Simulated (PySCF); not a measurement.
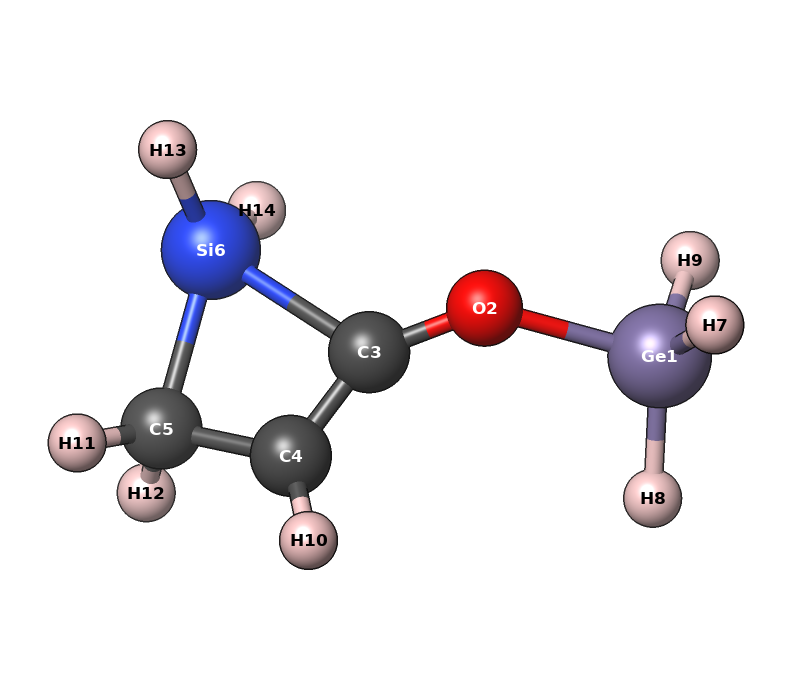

Charge +1, doublet. The computed structure is the end point of a GFN2-xTB optimisation. No frequency run is at hand to confirm it as a minimum. Level of theory: UKS B3LYP, def2-TZVP-core on Ge, pcH-1 on C H O Si, non-relativistic (PySCF 2.14.0).

Give the isotropic hyperfine couplings (Fermi-contact term alone) of O2, C3, C4, C5, Si6, H7, H8, H9, H10, H11, H12, H13, H14.

| atom | isotope | a_iso (MHz) |
| --- | --- | --- |
| O2 | 17O | −36.9 |
| C3 | 13C | 9.5 |
| C4 | 13C | 64.2 |
| C5 | 13C | 6.4 |
| Si6 | 29Si | −34.5 |
| H7 | 1H | 18.7 |
| H8 | 1H | 0.4 |
| H9 | 1H | 20.4 |
| H10 | 1H | 49.6 |
| H11 | 1H | 75.4 |
| H12 | 1H | 24.7 |
| H13 | 1H | −0.7 |
| H14 | 1H | 45.0 |

The geometry is semi-empirical. Around Ge, Si such bond lengths and angles can be off by a tenth of an ångström or more and by several degrees, and values that hang on the shape move with them.

The PySCF run behind this (14 atoms in its input) needed 3.5 min on one thread of Arm Neoverse V1, with a peak memory of 1.2 GiB. The host was shared with other jobs, which can slow a run.
